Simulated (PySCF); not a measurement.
## Geometry relaxation, with input and output: C2H6Si

- system: C2H6Si, multiplicity 3
- method: PBE0-D3(BJ)/def2-SVP geometry optimisation, gas phase (PySCF 2.14.0)

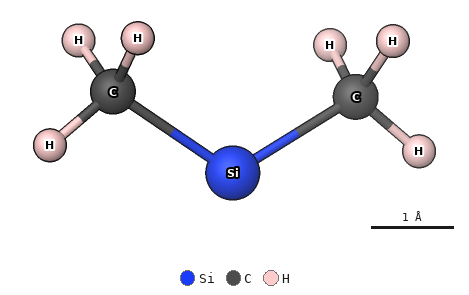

The structure as given in the input (ball-and-stick view, seen at a tilt).

**Input**
```
{"job": {"xc": "PBE0", "basis": "def2-SVP", "d3": "d3bj", "grid": 2, "kind": "geom", "shake": 0.01}, "charge": 0, "multiplicity": 3}
Si    -0.379932     0.331695    -0.859808
C      0.720352    -1.195052    -0.858055
C     -0.764144     1.204672     0.807881
H      0.335546    -1.969107    -0.231544
H      1.711246    -0.951951    -0.483506
H      0.835952    -1.581374    -1.861221
H     -1.208202     0.510961     1.507351
H     -1.386090     2.064612     0.682166
H      0.179520     1.562396     1.288185
```

The first line tells a small driver script what to run in PySCF; the rest is the geometry in Å.

Launched with:
```bash
OMP_NUM_THREADS=1 python <driver script> task.json out
```

**Output**
```
step   0  E = -368.85899068  max force = 0.033816
step   1  E = -368.86192021  max force = 0.006483
step   2  E = -368.86200753  max force = 0.001219
step   3  E = -368.86202110  max force = 0.000335
optimisation converged
```

**Trajectory as extended XYZ (Å, eV, eV/Å), 4 frames, from step=0 to step=3**
```
9
Properties=species:S:1:pos:R:3:forces:R:3 step=0 energy=-10037.16438
Si   -0.3799    0.3317   -0.8598   -0.2924   0.3874   0.3100
C     0.7204   -1.1950   -0.8581    0.2232   0.8169  -0.1312
C    -0.7641    1.2047    0.8079    1.7389  -0.4502  -0.2182
H     0.3356   -1.9691   -0.2315   -0.6217  -0.9271   0.6658
H     1.7112   -0.9519   -0.4835    0.5362   0.2126   0.1245
H     0.8359   -1.5814   -1.8612    0.0184  -0.2434  -0.6256
H    -1.2082    0.5110    1.5073   -0.5239  -0.4599   0.3924
H    -1.3861    2.0646    0.6822   -0.7942   0.7963  -0.2010
H     0.1795    1.5624    1.2882   -0.2846  -0.1327  -0.3167
9
Properties=species:S:1:pos:R:3:forces:R:3 step=1 energy=-10037.24410
Si   -0.4899    0.3198   -0.8002    0.0287   0.0814   0.0433
C     0.7276   -1.1198   -0.9325    0.0108  -0.1663   0.0026
C    -0.7296    1.1179    0.9027   -0.3334  -0.0415  -0.0275
H     0.3819   -1.9724   -0.3238    0.0084   0.0011  -0.0200
H     1.7304   -0.8273   -0.5825    0.0154   0.0536  -0.0038
H     0.8192   -1.4647   -1.9736   -0.0173   0.0243   0.0068
H    -1.2001    0.4141    1.6121    0.0255   0.0385  -0.0576
H    -1.3863    1.9997    0.8165    0.0465  -0.0614   0.0128
H     0.2272    1.4488    1.3217    0.2154   0.0704   0.0435
9
Properties=species:S:1:pos:R:3:forces:R:3 step=2 energy=-10037.24647
Si   -0.4844    0.3217   -0.7950    0.0237   0.0213  -0.0004
C     0.7292   -1.1260   -0.9321    0.0054  -0.0627   0.0222
C    -0.7346    1.1209    0.9049   -0.0256   0.0111   0.0219
H     0.3859   -1.9821   -0.3278    0.0067   0.0054  -0.0075
H     1.7327   -0.8289   -0.5854   -0.0040   0.0156  -0.0063
H     0.8164   -1.4624   -1.9759   -0.0120   0.0171  -0.0061
H    -1.2042    0.4172    1.6117    0.0113   0.0011  -0.0051
H    -1.3905    2.0003    0.8171    0.0094  -0.0050  -0.0005
H     0.2297    1.4556    1.3229   -0.0149  -0.0039  -0.0182
9
Properties=species:S:1:pos:R:3:forces:R:3 step=3 energy=-10037.24684
Si   -0.4788    0.3231   -0.7923    0.0105   0.0012  -0.0075
C     0.7305   -1.1298   -0.9312   -0.0009  -0.0092   0.0152
C    -0.7368    1.1228    0.9062    0.0157   0.0056   0.0076
H     0.3879   -1.9878   -0.3300    0.0031   0.0027  -0.0010
H     1.7347   -0.8318   -0.5872   -0.0026  -0.0018  -0.0042
H     0.8135   -1.4594   -1.9775   -0.0055   0.0067  -0.0053
H    -1.2042    0.4182    1.6128    0.0020  -0.0058   0.0046
H    -1.3935    2.0007    0.8165   -0.0050   0.0039  -0.0037
H     0.2270    1.4603    1.3231   -0.0172  -0.0032  -0.0057
```

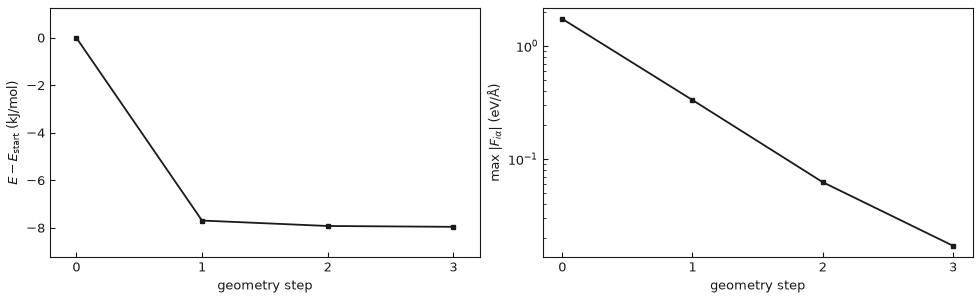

Progress of the relaxation, step by step (steps are counted from 0).

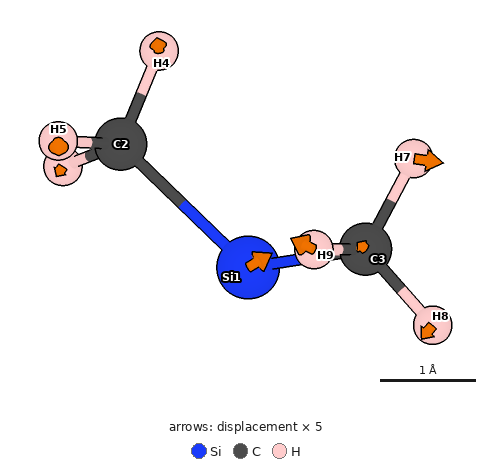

The starting structure with the displacements as orange arrows, magnified 5 times (ball-and-stick view, seen at a tilt). The two geometries are laid on each other by the best rigid fit. The energy falls by 7.96 kJ/mol in 3 geometry steps. Largest force component: 1.7 eV/Å at the start, 0.017 eV/Å at the end. The atom that moves furthest after the best rigid fit is H7 (0.066 Å). Largest moves by element: H 0.066 Å, Si 0.064 Å, C 0.026 Å. Among the contacts that change: C2–H4 1.068 → 1.102 Å, Si1–C3 1.921 → 1.895 Å, C2–H6 1.081 → 1.100 Å, C2–H5 1.087 → 1.102 Å. Among the angles that change: H7–C3–H9 105.9° → 108.9°, H7–C3–H8 110.7° → 108.0°, Si1–C3–H8 112.3° → 110.2°. (Atoms are counted from 1 in the order of the input.)

**Results in brief**

```csv
quantity,value
outcome,converged
total energy,−368.862021 hartree
⟨S²⟩,2.002
dipole moment,0.78 D
point group,Cs
hardware,"1 CPU thread, shared host"
wall time,14 s
peak memory,0.4 GiB
```

Hardware used: one thread of Arm Neoverse V1. The machine was shared with other jobs.
